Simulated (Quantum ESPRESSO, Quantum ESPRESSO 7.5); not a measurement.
# W(110), 5 layers against a metal electrode: a series in the charge of the slab

Aim: how the results for W(110), 5 layers against a metal electrode change with the charge of the slab.

Program: Quantum ESPRESSO 7.5. Level of theory: plane-wave DFT, PBE, GBRV ultrasoft pseudopotentials. Results are calculated unless marked as measured.

### Step 1. Starting point

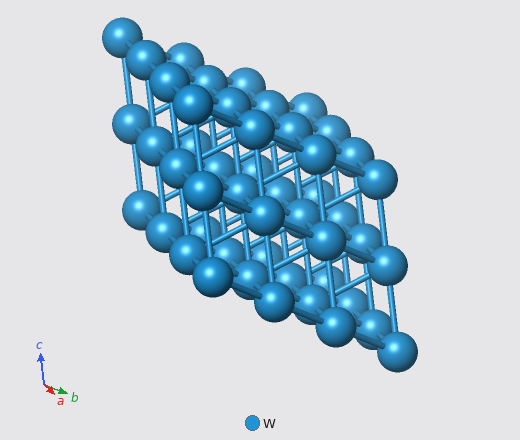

The cell as given, from the side, with the c axis up (tungsten blue). 3×3×2 cells are drawn. Some periodic images of atoms are drawn too.

Set-up: The slab is relaxed neutral, then held. ESM with bc3: vacuum below and a metal electrode about 6 Å above the top atoms. Cold smearing of 0.02 Ry. Charges are set per cell from the starting area. The slabs take the lattice constants of the bulk relaxed by the same program.

Members 2, 3, 4.5, 6, 7 and 8 took the same steps and show in the table alone.

### Step 2. Relaxing cell and ions of the reference

The bulk crystal is relaxed in cell and atoms; the members are built on its lattice constants.

File ref.vc.in:

```
&control
  prefix = 'ref.vc'
  outdir = './out'
  pseudo_dir = './pseudo'
  nstep = 40
  forc_conv_thr = 0.0003
  calculation = 'vc-relax'
/
&system
  ibrav = 0
  nat = 1
  ntyp = 1
  ecutwfc = 50
  ecutrho = 250
  occupations = 'smearing'
  smearing = 'mv'
  degauss = 0.02
/
&electrons
  conv_thr = 1e-09
  mixing_beta = 0.4
  electron_maxstep = 120
/
&ions
/
&cell
  press_conv_thr = 0.3
/
ATOMIC_SPECIES
  W   183.8400  w_pbe_v1.2.uspp.F.UPF
CELL_PARAMETERS angstrom
  -1.58000000000000 1.58000000000000 1.58000000000000
  1.58000000000000 -1.58000000000000 1.58000000000000
  1.58000000000000 1.58000000000000 -1.58000000000000
ATOMIC_POSITIONS crystal
  W   0.000000000000 0.000000000000 0.000000000000
K_POINTS automatic
  18 18 18 0 0 0
```

On the command line:

```sh
> OMP_NUM_THREADS=1 mpirun -n 4 pw.x -nk 4 -in ref.vc.in > ref.vc.out
```

What it wrote:

```text
Program PWSCF v.7.5 starts
[citation notice left out]

     Parallel version (MPI & OpenMP), running on       4 processor cores
     Number of MPI processes:                 4
     Threads/MPI process:                     1

     MPI processes distributed on     1 nodes
[...]
Current dimensions of program PWSCF are:
     Max number of different atomic species (ntypx) = 10
     Max number of k-points (npk) =  40000
     Max angular momentum in pseudopotentials (lmaxx) =  4
     Message from routine setup:
     using ibrav=0 with symmetry is DISCOURAGED, use correct ibrav instead

     K-points division:     npool     =       4
     Subspace diagonalization in iterative solution of the eigenvalue problem:
     a serial algorithm will be used

     G-vector sticks info
     --------------------
     sticks:   dense  smooth     PW     G-vecs:    dense   smooth      PW
     Sum         487     399    159                 7011     5089    1253

     Using Slab Decomposition

     bravais-lattice index     =            0
     lattice parameter (alat)  =       5.1715  a.u.
     unit-cell volume          =     106.4701 (a.u.)^3
     number of atoms/cell      =            1
     number of atomic types    =            1
     number of electrons       =        14.00
     number of Kohn-Sham states=           11
     kinetic-energy cutoff     =      50.0000  Ry
     charge density cutoff     =     250.0000  Ry
     scf convergence threshold =      1.0E-09
     mixing beta               =       0.4000
     number of iterations used =            8  plain     mixing
     energy convergence thresh.=      1.0E-04
     force convergence thresh. =      3.0E-04
     press convergence thresh. =      3.0E-01
     Exchange-correlation= SLA  PW   PBE  PBE
                           (   1   4   3   4   0   0   0)
     nstep                     =           40

     celldm(1)=   5.171501  celldm(2)=   0.000000  celldm(3)=   0.000000
     celldm(4)=   0.000000  celldm(5)=   0.000000  celldm(6)=   0.000000

     crystal axes: (cart. coord. in units of alat)
               a(1) = (  -0.577350   0.577350   0.577350 )
               a(2) = (   0.577350  -0.577350   0.577350 )
               a(3) = (   0.577350   0.577350  -0.577350 )

     reciprocal axes: (cart. coord. in units 2 pi/alat)
               b(1) = ( -0.000000  0.866025  0.866025 )
               b(2) = (  0.866025 -0.000000  0.866025 )
               b(3) = (  0.866025  0.866025  0.000000 )

     PseudoPot. # 1 for W  read from file:
     ./pseudo/w_pbe_v1.2.uspp.F.UPF
     Pseudo is Ultrasoft + core correction, Zval = 14.0
     Generated by new atomic code, or converted to UPF format
     Using radial grid of  923 points,  8 beta functions with:
                l(1) =   0
                l(2) =   0
                l(3) =   0
                l(4) =   1
                l(5) =   1
                l(6) =   2
                l(7) =   2
                l(8) =   3
     Q(r) pseudized with  6 coefficients,  rinner =    1.350   1.350   1.350
                                                       1.350   1.350   1.350
                                                       1.350

     atomic species   valence    mass     pseudopotential
     W                14.00   183.84000     W ( 1.00)

     48 Sym. Ops., with inversion, found

   Cartesian axes

     site n.     atom                  positions (alat units)
         1        W      tau(   1) = (   0.0000000   0.0000000   0.0000000  )

     number of k points=   195  Marzari-Vanderbilt smearing, width (Ry)=  0.0200

     Number of k-points >= 100: set verbosity='high' to print them.

     Dense  grid:     7011 G-vectors     FFT dimensions: (  25,  25,  25)

     Smooth grid:     5089 G-vectors     FFT dimensions: (  24,  24,  24)

     Estimated max dynamical RAM per process >      26.53 MB

     Estimated total dynamical RAM >     100.97 MB

     Initial potential from superposition of free atoms

     starting charge      13.8997, renormalised to      14.0000

     negative rho (up, down):  5.992E-02 0.000E+00
     Starting wfcs are   13 randomized atomic wfcs

     total cpu time spent up to now is        1.9 secs

     per-process dynamical memory:    22.4 Mb

     Self-consistent Calculation

     iteration #  1     ecut=    50.00 Ry     beta= 0.40
     Davidson diagonalization with overlap
     ethr =  1.00E-02,  avg # of iterations =  2.9

     Threshold (ethr) on eigenvalues was too large:
     Diagonalizing with lowered threshold

     Davidson diagonalization with overlap
     ethr =  3.71E-04,  avg # of iterations =  1.3

     negative rho (up, down):  6.103E-02 0.000E+00

     total cpu time spent up to now is        3.7 secs

     total energy              =    -159.14020895 Ry
     estimated scf accuracy    <       0.05476561 Ry

     iteration #  2     ecut=    50.00 Ry     beta= 0.40
[...]
negative rho (up, down):  6.264E-02 0.000E+00

[...]
total energy              =    -159.14044690 Ry
     estimated scf accuracy    <       0.00829961 Ry

     iteration #  3     ecut=    50.00 Ry     beta= 0.40
[...]
negative rho (up, down):  6.388E-02 0.000E+00

[...]
total energy              =    -159.14176880 Ry
     estimated scf accuracy    <       0.00040181 Ry

     iteration #  4     ecut=    50.00 Ry     beta= 0.40
[...]
negative rho (up, down):  6.379E-02 0.000E+00

[...]
total energy              =    -159.14179289 Ry
     estimated scf accuracy    <       0.00002002 Ry

     iteration #  5     ecut=    50.00 Ry     beta= 0.40
[...]
negative rho (up, down):  6.373E-02 0.000E+00

[...]
total energy              =    -159.14179807 Ry
     estimated scf accuracy    <       0.00000023 Ry

     iteration #  6     ecut=    50.00 Ry     beta= 0.40
[...]
negative rho (up, down):  6.356E-02 0.000E+00

[...]
total energy              =    -159.14179816 Ry
     estimated scf accuracy    <       0.00000012 Ry

     iteration #  7     ecut=    50.00 Ry     beta= 0.40
[...]
negative rho (up, down):  6.357E-02 0.000E+00

[...]
total energy              =    -159.14179815 Ry
     estimated scf accuracy    <       0.00000007 Ry

     iteration #  8     ecut=    50.00 Ry     beta= 0.40
[...]
negative rho (up, down):  6.358E-02 0.000E+00

[...]
one-electron contribution =     -15.92230046 Ry
     hartree contribution      =      16.06766203 Ry
     xc contribution           =     -41.22057299 Ry
     ewald contribution        =    -118.06650443 Ry

     convergence has been achieved in   4 iterations

     negative rho (up, down):  6.417E-02 0.000E+00

     Forces acting on atoms (cartesian axes, Ry/au):

     atom    1 type  1   force =     0.00000000    0.00000000    0.00000000

     Total force =     0.000000     Total SCF correction =     0.000000

     Computing stress (Cartesian axis) and pressure

     negative rho (up, down):  6.417E-02 0.000E+00
          total   stress  (Ry/bohr**3)                   (kbar)     P=      -42.68
  -0.00029012   0.00000000   0.00000000          -42.68        0.00        0.00
   0.00000000  -0.00029012   0.00000000            0.00      -42.68        0.00
   0.00000000   0.00000000  -0.00029012            0.00        0.00      -42.68

     Energy error            =      3.0E-04 Ry
     Gradient error          =      0.0E+00 Ry/Bohr
     Cell gradient error     =      4.3E+01 kbar

     number of scf cycles    =   2
     number of bfgs steps    =   1

     enthalpy           old  =    -159.1417981507 Ry
     enthalpy           new  =    -159.1420936273 Ry

     CASE: enthalpy          _new < enthalpy          _old

     new trust radius        =       0.0094288146 bohr
     new conv_thr            =            1.0E-11 Ry

     new unit-cell volume =    108.77395 a.u.^3 (    16.11864 Ang^3 )
     density =     18.93916 g/cm^3

CELL_PARAMETERS (angstrom)
  -1.591314812   1.591314812   1.591314812
   1.591314812  -1.591314812   1.591314812
   1.591314812   1.591314812  -1.591314812

ATOMIC_POSITIONS (crystal)
W                0.0000000000        0.0000000000        0.0000000000

[...]
NEW-OLD atomic charge density approx. for the potential
     New effective cutoffs (rho, wfc):  244.48   49.29

     negative rho (up, down):  6.395E-02 0.000E+00

     total cpu time spent up to now is       16.1 secs

     per-process dynamical memory:    34.8 Mb

     Self-consistent Calculation

     iteration #  1     ecut=    50.00 Ry     beta= 0.40
     Davidson diagonalization with overlap
     ethr =  1.00E-06,  avg # of iterations =  4.0

     Threshold (ethr) on eigenvalues was too large:
     Diagonalizing with lowered threshold

     Davidson diagonalization with overlap
     ethr =  5.27E-08,  avg # of iterations =  1.2

     negative rho (up, down):  6.396E-02 0.000E+00

     total cpu time spent up to now is       18.1 secs

     total energy              =    -159.14231727 Ry
     estimated scf accuracy    <       0.00000712 Ry

[...]
iteration #  6     ecut=    50.00 Ry     beta= 0.40
[...]
negative rho (up, down):  6.395E-02 0.000E+00

[...]
End of self-consistent calculation

     Number of k-points >= 100: set verbosity='high' to print the bands.

     the Fermi energy is    22.2692 ev

!    total energy              =    -159.14231762 Ry
     estimated scf accuracy    <          9.7E-13 Ry
     smearing contrib. (-TS)   =      -0.00035755 Ry
     internal energy E=F+TS    =    -159.14196007 Ry

     The total energy is F=E-TS. E is the sum of the following terms:
     one-electron contribution =     -15.18366987 Ry
     hartree contribution      =      15.88104193 Ry
     xc contribution           =     -41.24033435 Ry
     ewald contribution        =    -118.59899778 Ry

     convergence has been achieved in   6 iterations

     negative rho (up, down):  6.395E-02 0.000E+00

     Forces acting on atoms (cartesian axes, Ry/au):

     atom    1 type  1   force =     0.00000000    0.00000000    0.00000000

     Total force =     0.000000     Total SCF correction =     0.000000

     Computing stress (Cartesian axis) and pressure

     negative rho (up, down):  6.395E-02 0.000E+00
          total   stress  (Ry/bohr**3)                   (kbar)     P=       -1.40
  -0.00000948   0.00000000   0.00000000           -1.40        0.00        0.00
   0.00000000  -0.00000948   0.00000000            0.00       -1.40        0.00
   0.00000000   0.00000000  -0.00000948            0.00        0.00       -1.40

     Energy error            =      2.2E-04 Ry
     Gradient error          =      0.0E+00 Ry/Bohr
     Cell gradient error     =      1.4E+00 kbar

     number of scf cycles    =   3
     number of bfgs steps    =   2

     enthalpy           old  =    -159.1420936273 Ry
     enthalpy           new  =    -159.1423176195 Ry

     CASE: enthalpy          _new < enthalpy          _old

     new trust radius        =       0.0003150174 bohr
     new conv_thr            =            1.0E-11 Ry

     new unit-cell volume =    108.72468 a.u.^3 (    16.11133 Ang^3 )
     density =     18.94775 g/cm^3

CELL_PARAMETERS (angstrom)
  -1.591074488   1.591074488   1.591074488
   1.591074488  -1.591074488   1.591074488
   1.591074488   1.591074488  -1.591074488

ATOMIC_POSITIONS (crystal)
W                0.0000000000        0.0000000000        0.0000000000

[...]
NEW-OLD atomic charge density approx. for the potential
     New effective cutoffs (rho, wfc):  244.55   49.30

     negative rho (up, down):  6.395E-02 0.000E+00

     total cpu time spent up to now is       23.2 secs

     per-process dynamical memory:    34.8 Mb

[...]
!    total energy              =    -159.14231785 Ry
[...]
Total force =     0.000000     Total SCF correction =     0.000000
[...]
Self-consistent Calculation

     iteration #  1     ecut=    50.00 Ry     beta= 0.40
     Davidson diagonalization with overlap
     c_bands:  1 eigenvalues not converged
     ethr =  1.00E-06,  avg # of iterations =  9.7

     negative rho (up, down):  6.290E-02 0.000E+00

     total cpu time spent up to now is       30.4 secs

     total energy              =    -159.14011622 Ry
     estimated scf accuracy    <       0.05829324 Ry

[...]
iteration # 11     ecut=    50.00 Ry     beta= 0.40
[...]
negative rho (up, down):  6.628E-02 0.000E+00

[...]
End of self-consistent calculation

     Number of k-points >= 100: set verbosity='high' to print the bands.

     the Fermi energy is    22.2806 ev

!    total energy              =    -159.14242300 Ry
     estimated scf accuracy    <          5.1E-12 Ry
     smearing contrib. (-TS)   =      -0.00035692 Ry
     internal energy E=F+TS    =    -159.14206608 Ry

     The total energy is F=E-TS. E is the sum of the following terms:
     one-electron contribution =     -15.15918726 Ry
     hartree contribution      =      15.87502844 Ry
     xc contribution           =     -41.24099565 Ry
     ewald contribution        =    -118.61691162 Ry

     convergence has been achieved in  11 iterations

     negative rho (up, down):  6.628E-02 0.000E+00

     Forces acting on atoms (cartesian axes, Ry/au):

     atom    1 type  1   force =     0.00000000    0.00000000    0.00000000

     Total force =     0.000000     Total SCF correction =     0.000000

     Computing stress (Cartesian axis) and pressure

     negative rho (up, down):  6.628E-02 0.000E+00
          total   stress  (Ry/bohr**3)                   (kbar)     P=        1.41
   0.00000956  -0.00000000  -0.00000000            1.41       -0.00       -0.00
  -0.00000000   0.00000956  -0.00000000           -0.00        1.41       -0.00
  -0.00000000  -0.00000000   0.00000956           -0.00       -0.00        1.41

[...]
=------------------------------------------------------------------------------=
   JOB DONE.
=------------------------------------------------------------------------------=
```

Wall time 40 s (4 MPI ranks of Intel Xeon at 2.70GHz, shared host); peak memory 0.3 GiB.

Relaxation path:

| step | energy less that of the first step (eV) | largest force (eV/Å) | volume (Å³) |
| --- | --- | --- | --- |
| 1 | 0.0000 | 0.0000 | 15.78 |
| 2 | -0.0040 | 0.0000 | 16.34 |
| 3 | -0.0071 | 0.0000 | 16.12 |
| 4 | -0.0071 | 0.0000 | 16.11 |
| 5 | -0.0085 | 0.0000 | 16.11 |

| conventional cell, symmetrised | before | after | change |
| --- | --- | --- | --- |
| a (Å) | 3.160 | 3.182 | +0.7 % |
| b (Å) | 3.160 | 3.182 | +0.7 % |
| c (Å) | 3.160 | 3.182 | +0.7 % |
| volume (Å³/atom) | 15.78 | 16.11 | +2.1 % |

Final coordinates:

```xyz
1
Lattice="-1.5911 1.5911 1.5911 1.5911 -1.5911 1.5911 1.5911 1.5911 -1.5911" Properties=species:S:1:pos:R:3 pbc="T T T"
W     0.0000    0.0000    0.0000
```

 The last row is no step: it is a fresh SCF in the final cell with a new plane-wave basis, -1 meV from the row before.

Numbers from this step:

| Property | Result |
| --- | --- |
| free energy | -2165.2430 eV |
| Fermi energy | 22.28 eV |

[end of part 1 of 4]

[Logs are printed without paths, hosts, clocks, repeated set-up lines and the standing remarks that a program may print on its own settings, such as how far it seeks lower states.]

[Hosts, paths, dates, database ids (printed as entryN), source tags and the programs' standing remarks are cut or masked in the printed files.]

[Maps of the electrostatic potential energy from the unnamed code leave out the sawtooth potential of an applied field or a dipole correction, so their vacuum need not be flat; planar profiles and work functions include it.]
